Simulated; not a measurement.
# Te2W monolayer (1T): modes against uniaxial strain along a, the zigzag direction, with the width clamped, part 2 of 3

Aim: how do the optical modes of Te2W monolayer (1T) shift and split under this strain?

DFT LDA, scalar-relativistic, plane waves, PAW; PAW set soft_1.

So far. Step 4 (Tight relaxation): The largest force component left is 0.27 meV/Å, within the tolerances set.

**5. Modes at rest**

Phonons follow from the second derivative of the energy, found here by linear response.

The modes at rest are the reference of the series.

File input.yaml:

```yaml
crystal:
  lattice:
    - [3.4143858563, 0.0, 0.0]
    - [-1.7071929281, 2.9569448899, 0.0]
    - [0.0, 0.0, 30.424]
  atoms:
    - { symbol: W, position: [0.0, 0.0, 0.328687878] }
    - { symbol: Te, position: [0.3333333333, 0.6666666667, 0.3897287255] }
    - { symbol: Te, position: [0.6666666667, 0.3333333333, 0.2676470305] }
  periodic: [true, true, false]
kpoints:
  mp_grid: { grid: [15, 15, 1] }
hamiltonian:
  xc: lda
  pseudopotentials: { kind: paw, paw: { folder: soft_1 }, xc_functional: pbe }
scf:
  occupations: { method: methfessel_paxton, width: 0.2 }
output:
  eigenvalues: true
phonons:
  method: dfpt
```

On the command line:

```
dft run input.yaml --threads 4 --pin off --max-ram 16384MiB --backend cpu --events-out ev --progress --plain --runs-dir out
```

Numbers of over 12 decimals in the logs are rounded to 6 here.

The program printed:

```text
Warning: crystal.symmetry: narrowed to the stabiliser of the run's FFT grids — unitary ops 12 → 6. A phonons.method: dfpt run fills in the rows of the dynamical matrix that it does not solve by its symmetry operations, which is exact only for operations that map its FFT grids onto themselves: filled in by any other, the frequencies could depend on the order in which like atoms are typed, or, by more than the grids' own error, on where the crystal sits among the grids' points. Excluded: 6 operations. The run can therefore solve more perturbations, solve them on more k-points, or both, and cost more. [rest of the remark cut]
[...]
Crystal: 3 atoms, lattice volume = 307.165 Å³
Basis set: ecut = 420 eV, 5981 PW (Γ), exchange–correlation on 48×48×432 points (8 copies of the dense FFT grid, shifted against one another)
Bands: 28, of which v1, the nominal top of the filled ones, is band 23 counted from 1 (22 counted from 0)
Symmetry: 12 space group operations
k-points: 64 of 225 (irreducible under 2 space group operations, time reversal used)
[...]
SCF iter   1: F=—  HF=-23785.401102 eV  |F-HF|=—  |Δ(HF+E_count)|=         —  Δρ=1.50e-2  dr2=3.62e0  ethr=3.10e-3  ⟨swp⟩=15.7  Hψ=13904  notcnv=0
[...]
SCF iter  11: F=-23784.808278 eV  HF=-23784.808278 eV  |F-HF|=4.00e-11  |Δ(HF+E_count)|=  7.17e-10  S|Δr|=    0.00e0  Δρ=2.06e-8  dr2=1.58e-12  ethr=1.00e-12  ⟨swp⟩=16.9  Hψ=16898  notcnv=0
SCF 1 converged in 11 iterations: F = -23784.808278 eV  dr2 = 1.58e-12
[...]
DFPT response loops at Γ: preconditioner auto → none (partly filled bands, converged f_vac=0.740); β = 0.50; Broyden in place of MSR1
SCF converged after 11 iterations
[...]
Free energy (F): -23784.808278 eV
[...]
Internal energy: -23784.813289 eV  (E = F + TS)
E sigma→0 (E₀):  -23784.809531 eV
Entropy (-TS):   0.005011 eV (1.670 meV/atom)
Fermi energy:    -4.238908 eV
Step filling:    the computed levels leave a gap of 0.0000 eV = 0.0 smearing widths at the electron count; against every level under it full and every level over it empty, smearing changes F+E_penalty+E_count by +1.680 meV and its σ→0 estimate by +0.428 meV
[...]
--- Band table (eV; the first three rows and the last of 64) ---
  k-point 0: bands = [... 19 lower, -6.8537, -5.8449, -4.8995, -4.8995, -2.6955, -2.6955, -0.9053 (-0.9063°), -0.5685, ... 1 higher]
  k-point 1: bands = [... 19 lower, -6.7284, -5.8455, -5.0631, -5.0144, -3.0151, -2.6453, -0.7869 (-0.7878°), -0.7613, ... 1 higher]
  k-point 2: bands = [... 19 lower, -6.6554, -6.0051, -5.4695, -5.2556, -3.4979, -2.5950, -1.6069 (-1.6069°), -0.5859, ... 1 higher]
  k-point 63: bands = [... 19 lower, -8.1032, -7.8891, -6.9992, -4.5350, -4.0777, -2.7966, -2.5774, -0.7791, ... 1 higher]
  ° read free of the cell's end (the report's vacuum.weakly_bound_levels)
--- Phonons (Γ-DFPT): 6 representative perturbations + reference, on 64 of 225 k-points (Σ response iterations 25) ---
  ASR residual: 7.193e-5 → 0.000e0 eV/Å²; symmetrization residual: 1.560e-5 eV/Å²
  The last average, over the group as it would stand without the narrowing to the FFT grids, took up to 2.596e-5 eV/Å² of the zone centre's force constants
  ASR residual per site (eV/Å²): 7.19e-5 6.93e-5 1.50e-5
  Γ frequencies (cm⁻¹): 0.00 0.00 0.00 118.84 118.84 155.02 155.02 170.79 218.01
  non-analytic LO–TO correction: not included (Born effective charges unavailable; polar crystals: no LO–TO splitting at Γ)
```

Wall time 92 s (4 threads of Arm Neoverse V2, shared host); peak memory 1.8 GiB; 5.9 min of CPU time.

In the SCF lines HF is the Harris–Foulkes energy and dr2 the Hartree energy of the density residual, in eV; the loop may stop once dr2 is under the threshold and the program's other checks hold. Hψ counts applications of the Hamiltonian.

This step gave:

| Item | Value |
| --- | --- |
| sum-rule residual before enforcement | 7.19e-5 eV/Å² |
| point group | -3m |
| highest optical mode at the zone centre (no LO-TO term) | 218.0 cm⁻¹ |
| lowest optical zone-centre mode | 118.8 cm⁻¹ |

Patterns of degenerate modes are one choice out of their space. The modes at Γ (shares of kinetic energy by element, %):

| mode | frequency (cm⁻¹) | symmetry | W % | Te % |
| --- | --- | --- | --- | --- |
| 1 | 0.0 | acoustic | 42 | 58 |
| 2 | 0.0 | acoustic | 42 | 58 |
| 3 | 0.0 | acoustic | 42 | 58 |
| 4 | 118.8 | Eg | 0 | 100 |
| 5 | 118.8 | Eg | 0 | 100 |
| 6 | 155.0 | Eu | 58 | 42 |
| 7 | 155.0 | Eu | 58 | 42 |
| 8 | 170.8 | A1g | 0 | 100 |
| 9 | 218.0 | A2u | 58 | 42 |

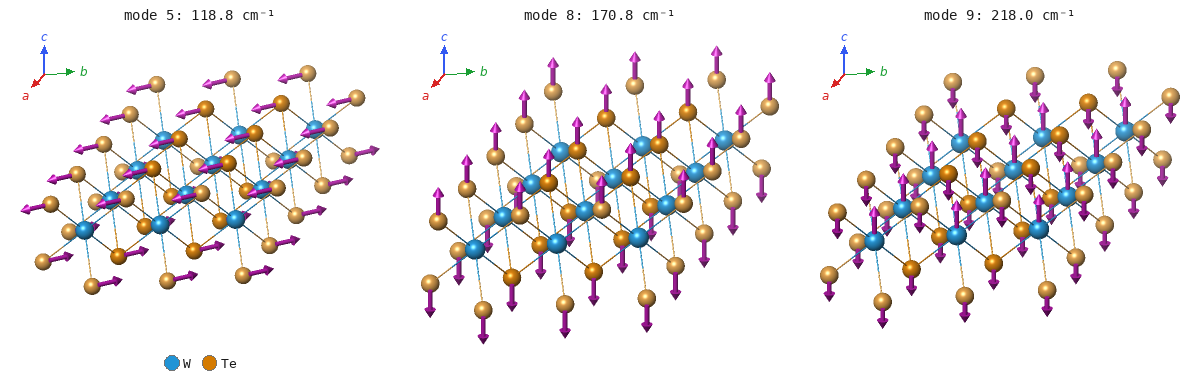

Displacement patterns of modes 5, 8 and 9 at Γ; arrows are exaggerated. 3×2×1 cells are drawn. Some periodic images of atoms are drawn too.

Before it was imposed, the acoustic sum rule was missed by 7.2e-5 eV/Å². Small misses are needed for a sound result but don't prove that mesh and cutoff are converged. The lowest optical mode is real, 119 cm⁻¹.

**6. Relaxation of a member: uniaxial strain of +5 % along a, the zigzag direction, with the width clamped**

The cell takes a uniaxial strain of +5 % along a, the zigzag direction, with the width clamped. The cell is held, and the atoms relax in it.

input.yaml, the sections that differ from step 5:

```yaml
crystal:
  lattice:
    - [3.5851051493, 0.0, 0.0]
    - [-1.7925525746, 2.9569448899, 0.0]
    - [0.0, 0.0, 30.424]
  atoms:
    - { symbol: W, position: [0.0, 0.0, 0.328687878] }
    - { symbol: Te, position: [0.3377525019, 0.6755050038, 0.3885869598] }
    - { symbol: Te, position: [0.6622474981, 0.3244949962, 0.2687887962] }
  periodic: [true, true, false]
output:
  forces: true
  stress: true
  eigenvalues: true
relax:
  adjacent_minimum: "off"
  f_tol: 0.001
  max_steps: 60
# kpoints, hamiltonian, scf: as in step 5
# phonons: removed
```

The program printed:

```text
[...]
--- Relaxed structure (5 steps of the walk, 4 accepted, 0 SCFs on fresh bases) ---
  F+E_penalty+E_count = -23784.73920335 eV   max|allowed force component| = 1.107e-4 eV/Å
  cell:  # Å, volume = 322.5236 Å³
    - [3.5851051493, -3.031096757836774e-11, 0.0]
    - [-1.792552574625, 2.956945, 0.0]
    - [0.0, 0.0, 30.424]
  atoms:
    - { symbol: W, position: [0, 0, 0.328688] }
    - { symbol: Te, position: [0.338836, 0.677672, 0.388283] }
    - { symbol: Te, position: [0.661164, 0.322328, 0.269093] }
[key lines of the parts left out:]
SCF converged after 4 iterations
Free energy (F): -23784.739203 eV
Fermi energy:    -4.231615 eV
P = ½ c Tr σ = -1.8242 N/m
```

The job ended after 37 s (4 threads; peak memory 0.85 GiB; 2.4 min of CPU time).

Relaxation path:

| step | energy less that of the first step (eV) | largest force component (eV/Å) |
| --- | --- | --- |
| 1 | 0.0000 | 0.1159 |
| 2 | 0.0064 | 0.3014 |
| 3 | -0.0013 | 0.0019 |
| 4 | -0.0013 | 0.0019 |
| 5 | -0.0013 | 0.0001 |

Relaxation step 2 was tried and not accepted.

Forces are held to the 4 operations that the run works with; a distortion that breaks them can't arise in this run.

The atoms that moved most (Å):

```csv
atom,dx,dy,dz,length
Te2,0.000,0.006,-0.009,0.011
Te3,0.000,-0.006,0.009,0.011
```

The relaxed structure:

```
W Te
1.0
     3.58511    0.00000    0.00000
    -1.79255    2.95694    0.00000
     0.00000    0.00000   30.42400
W Te
1 2
Direct
  0.00000 0.00000 0.32869
  0.33884 0.67767 0.38828
  0.66116 0.32233 0.26909
```

This step gave:

```
area per atom : 3.534 Å²
```

The largest force component left is 0.11 meV/Å.

**7. Zone-centre modes of the member: uniaxial strain of +5 % along a, the zigzag direction, with the width clamped**

The zone-centre modes follow for uniaxial strain of +5 % along a, the zigzag direction, with the width clamped.

input.yaml, the sections that differ from step 6:

```yaml
crystal:
  lattice:
    - [3.5851051493, 0.0, 0.0]
    - [-1.7925525746, 2.9569448899, 0.0]
    - [0.0, 0.0, 30.424]
  atoms:
    - { symbol: W, position: [0.0, 0.0, 0.328687878] }
    - { symbol: Te, position: [0.3388357574, 0.6776715148, 0.3882832025] }
    - { symbol: Te, position: [0.6611642426, 0.3223284852, 0.2690925535] }
  periodic: [true, true, false]
output:
  eigenvalues: true
phonons:
  method: dfpt
# kpoints, hamiltonian, scf: as in step 6
# relax: removed
```

The program printed:

```text
[...]
Crystal: 3 atoms, lattice volume = 322.524 Å³
Basis set: ecut = 420 eV, 6253 PW (Γ), exchange–correlation on 48×48×432 points (8 copies of the dense FFT grid, shifted against one another)
Bands: 28, of which v1, the nominal top of the filled ones, is band 23 counted from 1 (22 counted from 0)
Symmetry: 4 space group operations
k-points: 64 of 225 (irreducible under 2 space group operations, time reversal used)
[...]
SCF iter   1: F=—  HF=-23785.269636 eV  |F-HF|=—  |Δ(HF+E_count)|=         —  Δρ=1.44e-2  dr2=3.04e0  ethr=3.10e-3  ⟨swp⟩=15.3  Hψ=13903  notcnv=0
[...]
SCF iter  11: F=-23784.739199 eV  HF=-23784.739199 eV  |F-HF|=9.46e-11  |Δ(HF+E_count)|=   1.89e-9  S|Δr|=    0.00e0  Δρ=3.27e-8  dr2=4.29e-12  ethr=1.00e-12  ⟨swp⟩=17.2  Hψ=15187  notcnv=0
SCF 1 converged in 11 iterations: F = -23784.739199 eV  dr2 = 4.29e-12
[...]
SCF converged after 11 iterations
[...]
Free energy (F): -23784.739199 eV
[...]
Internal energy: -23784.740584 eV  (E = F + TS)
E sigma→0 (E₀):  -23784.739545 eV
Entropy (-TS):   0.001385 eV (0.462 meV/atom)
Fermi energy:    -4.231629 eV
[...]
--- Band table (eV; the first three rows and the last of 64) ---
  k-point 0: bands = [... 19 lower, -6.9226, -5.5931, -5.2572, -4.8569, -3.3703, -2.9416, -0.9024 (-0.9032°), -0.5908, ... 1 higher]
  k-point 1: bands = [... 19 lower, -6.6643, -5.6180, -5.3974, -4.9905, -3.2943, -3.2486, -0.9083, -0.7160, ... 1 higher]
  k-point 2: bands = [... 19 lower, -6.4961, -5.9141, -5.6873, -5.2640, -3.6741, -3.1941, -1.6509 (-1.6509°), -0.9463, ... 1 higher]
  k-point 63: bands = [... 19 lower, -8.1003, -7.9120, -6.9487, -4.4865, -4.0538, -3.2895, -2.6479, -0.9299, ... 1 higher]
  ° read free of the cell's end (the report's vacuum.weakly_bound_levels)
[...]
ASR residual: 5.470e-5 → 0.000e0 eV/Å²; symmetrization residual: 2.288e-5 eV/Å²
[...]
ASR residual per site (eV/Å²): 5.47e-5 1.61e-5 1.88e-5
  Γ frequencies (cm⁻¹): 0.00 0.00 0.00 117.68 120.01 141.56 153.50 165.81 218.45
[...]
```

Wall time 2.2 min (4 threads); peak memory 1.9 GiB; 8.4 min of CPU time.

This step gave:

| Item | Value |
| --- | --- |
| sum-rule residual before enforcement | 5.47e-5 eV/Å² |
| point group | 2/m |
| highest optical mode at the zone centre (no LO-TO term) | 218.4 cm⁻¹ |
| lowest optical zone-centre mode | 117.7 cm⁻¹ |

Patterns of degenerate modes are one choice out of their space. The modes at Γ (shares of kinetic energy by element, %):

```
mode  frequency (cm⁻¹)  symmetry  W %  Te %
   1               0.0  acoustic   42    58
   2               0.0  acoustic   42    58
   3               0.0  acoustic   42    58
   4             117.7        Bg    0   100
   5             120.0        Ag    0   100
   6             141.6        Au   58    42
   7             153.5        Bu   58    42
   8             165.8        Ag    0   100
   9             218.4        Bu   58    42
```

The lowest optical mode is real, 118 cm⁻¹, and the highest lies at 218.4 cm⁻¹.

**8. A member of the series: uniaxial strain of -3 % along a, the zigzag direction, with the width clamped**

The cell takes a uniaxial strain of -3 % along a, the zigzag direction, with the width clamped. The cell is held, and the atoms relax in it.

input.yaml, the sections that differ from step 7:

```yaml
crystal:
  lattice:
    - [3.3119542806, 0.0, 0.0]
    - [-1.6559771403, 2.9569448899, 0.0]
    - [0.0, 0.0, 30.424]
  atoms:
    - { symbol: W, position: [0.0, 0.0, 0.328687878] }
    - { symbol: Te, position: [0.3310385317, 0.6620770635, 0.3902598184] }
    - { symbol: Te, position: [0.6689614683, 0.3379229365, 0.2671159376] }
  periodic: [true, true, false]
output:
  forces: true
  stress: true
  eigenvalues: true
relax:
  adjacent_minimum: "off"
  f_tol: 0.001
  max_steps: 60
# kpoints, hamiltonian, scf: as in step 7
# phonons: removed
```

The program printed:

```text
[...]
Crystal: 3 atoms, lattice volume = 297.950 Å³
Basis set: ecut = 420 eV, 5857 PW (Γ)
Bands: 28, of which v1, the nominal top of the filled ones, is band 23 counted from 1 (22 counted from 0)
Symmetry: 4 space group operations
[...]
k-points: 64 of 225
[...]
--- Relaxed structure (5 steps of the walk, 4 accepted, 0 SCFs on fresh bases) ---
  F+E_penalty+E_count = -23784.77420596 eV   max|allowed force component| = 9.578e-6 eV/Å
  cell:  # Å, volume = 297.9503 Å³
    - [3.3119542806, 0.0, 0.0]
    - [-1.6559771403, 2.9569448899, 0.0]
    - [0.0, 0.0, 30.424]
  atoms:
    - { symbol: W, position: [0, 0, 0.328687878] }
    - { symbol: Te, position: [0.329869, 0.659738, 0.390514] }
    - { symbol: Te, position: [0.670131, 0.340262, 0.266861] }
[key lines of the parts left out:]
SCF converged after 4 iterations
Free energy (F): -23784.774206 eV
Fermi energy:    -4.260710 eV
P = ½ c Tr σ = 1.8505 N/m
```

Run time: 37 s. Hardware: 4 threads; peak memory 0.81 GiB.

Relaxation path:

| step | energy less that of the first step (eV) | largest force component (eV/Å) |
| --- | --- | --- |
| 1 | 0.0000 | 0.1120 |
| 2 | 0.0056 | 0.2860 |
| 3 | -0.0012 | 0.0022 |
| 4 | -0.0012 | 0.0015 |
| 5 | -0.0012 | 0.0000 |

Relaxation step 2 was tried and not accepted.

Forces are held to the 4 operations that the run works with; a distortion that breaks them can't arise in this run.

The atoms that moved most (Å):

```csv
atom,dx,dy,dz,length
Te3,0.000,0.007,-0.008,0.010
Te2,0.000,-0.007,0.008,0.010
```

Final coordinates:

```xyz
3
Lattice="3.3120 0.0000 0.0000 -1.6560 2.9569 0.0000 0.0000 0.0000 30.4240" Properties=species:S:1:pos:R:3
W     0.0000    0.0000   10.0000
Te    0.0000    1.9508   11.8810
Te    1.6560    1.0061    8.1190
```

This step gave:

* area per atom: 3.264 Å²

The largest force component left is 0.0096 meV/Å.

[end of part 2 of 3]

[Logs are printed without paths, hosts, clocks, repeated set-up lines and the standing remarks that a program may print on its own settings, such as how far it seeks lower states.]

[Hosts, paths, dates, database ids (printed as entryN), source tags and the programs' standing remarks are cut or masked in the printed files.]
